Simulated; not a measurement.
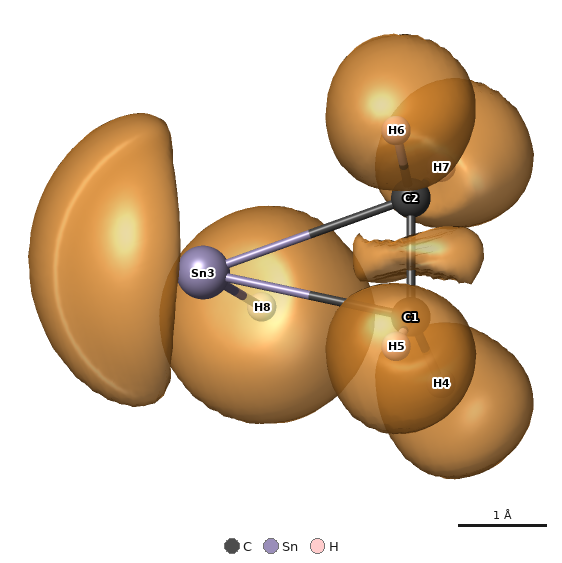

Figure. C$_{2}$H$_{5}$Sn (SMILES [CH2]1[CH2][SnH]1) (doublet). Isosurface of the ELF at 0.8 (orange), seen at an oblique angle. Only the valence region is drawn (cores and ρ < 0.01 e/Å³ removed).

Geometry: PBE-D3(BJ)/def2-SVP; core potentials replace the inner electrons of Sn.

Method: isolated molecule in a Gaussian basis; Kohn-Sham density functional theory, functional PBE0.

```xyz
8

C    -0.0903    1.3502   -0.0477
C    -1.1262    0.5675   -0.5539
Sn   -0.8253   -0.1732    1.8944
H     0.9620    1.0513   -0.1717
H    -0.2801    2.3681    0.3275
H    -2.1588    0.9485   -0.5903
H    -0.9202   -0.3710   -1.0914
H     0.3824   -1.3562    1.2517
```

### Describe the localisation domains.

At this value the surface marks out one region between bonded C–C atoms (shared pairs), five regions around hydrogen nuclei and one lobe on Sn, pointing away from the bonds (non-bonding electrons).

Values along some short contacts:
C–C (1.39 Å): the ELF peaks at about 0.95 between the atoms: localised, covalent bonding. C–Sn (2.58 Å): the ELF peaks at about 0.75 in the valence shell of C, 0.8 Å from its nucleus, and drops to about 0.15 between the two atoms.

Run time: the run behind this (8 atoms in its input) took 24 s (wall time) on one thread of Intel Xeon at 2.5 GHz (Skylake/Cascade Lake). The command was `dft run input.yaml --threads 1 --pin off --max-ram 2610MiB --events-out events.jsonl --progress --plain --runs-dir runs`. The host was shared, so the time is rough. The program was a development build.
